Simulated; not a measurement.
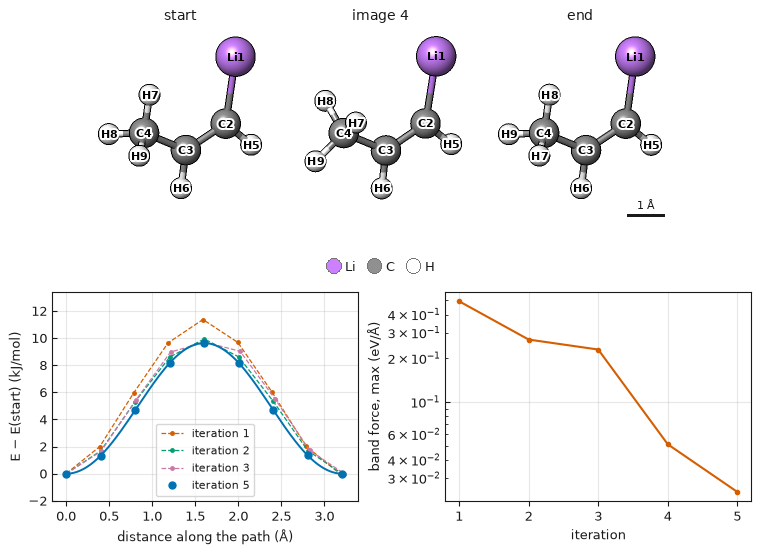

NEB run on C$_{3}$H$_{5}$Li. Images are numbered from 0 (start) to 8 (end). The plot follows the band through its iterations. Style: ball-and-stick. Shown at a tilt.

Computed with RKS B3LYP-D4/def2-SVP. Settings: 7 movable images; climbing image; force threshold 0.05 eV/Å; iteration limit 58; starting path by image-dependent pair potential.

> Did the band converge, and can the barrier be trusted?

The result is final at these settings. The band converged in 5 iterations. The largest component of the band force went from 0.49 to 0.024 eV/Å. The climbing image converged on the top of the path. Its vibrational analysis gives one imaginary mode (214i cm⁻¹), as a transition state must have. The first iteration put the highest image at 11.4 kJ/mol. The two ends have the same energy, and the highest point, image 4, lies 9.6 kJ/mol above the start.

Wall times: B3LYP-D4/def2-SVP vibrational analysis, 1.7 min; B3LYP-D4/def2-SVP path search (9 atoms), 1.9 min. They ran on one thread of Arm Neoverse V1. Each time covers all that its run computed. The hosts were shared with other jobs. The program was a development build.
